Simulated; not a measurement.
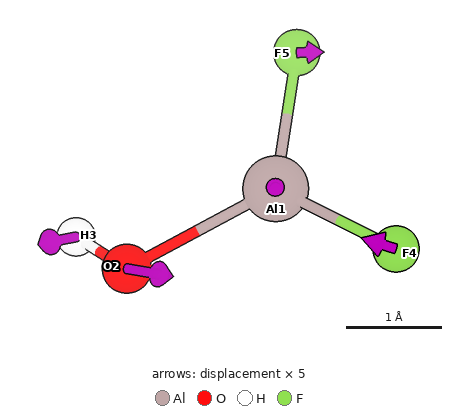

This is a relaxation of AlHOF2. The starting structure is drawn; purple arrows show the displacements, magnified 5 times. The two geometries are superimposed by the best rigid fit.

A ball-and-stick model, seen at a tilt.

The run prepares the start of a later molecular dynamics calculation, from a guessed geometry.

Level of theory: RKS revPBE/def2-mTZVP.

Input
```yaml
crystal:
  periodic: [false, false, false]
  atoms:
    - { symbol: Al, position_ang: [0.0, 0.0, 0.0] }
    - { symbol: O, position_ang: [0.0, 0.0, 1.78] }
    - { symbol: H, position_ang: [-0.9095, -0.2814, 2.1171] }
    - { symbol: F, position_ang: [1.4635, 0.0, -0.845] }
    - { symbol: F, position_ang: [-1.4635, 0.0, -0.845] }
basis:
  gaussian: { orbitals: def2-mTZVP }
hamiltonian:
  xc: revpbe
relax:
  f_tol: 0.02
  max_steps: 40
```

Launched with:
```bash
dft run input.yaml --threads 1 --pin off --max-ram 2048MiB --backend cpu --events-out ev --progress --plain --runs-dir out
```

Question: What happened in the run?

Answer: O2 moves most after the best rigid fit: 0.15 Å. By element the largest moves are O 0.15 Å, H 0.15 Å, F 0.08 Å, Al 0.04 Å. Near-neighbour distances that change, for instance: Al1–O2 1.780 → 1.707 Å, O2–H3 1.010 → 0.971 Å, Al1–F4 1.690 → 1.662 Å, Al1–F5 1.690 → 1.667 Å. Bond angles that change, for instance: Al1–O2–H3 109.5° → 119.9°, O2–Al1–F5 120.0° → 123.1°. After 5 accepted moves (6 points after the start) the energy has fallen by 2.97 kcal/mol. Largest force component: 1.3 eV/Å at the start, 0.0026 eV/Å at the end. The line search rejected the trial step at point 4 of the run, counted from 0.

Timing: the revPBE/def2-mTZVP relaxation behind this (5 atoms in its input) needed 5.2 s of wall time on one thread of AMD EPYC 9R45 (Zen 5), with a peak memory of 0.16 GiB. The host was shared, so the time is rough. The program was a development build.
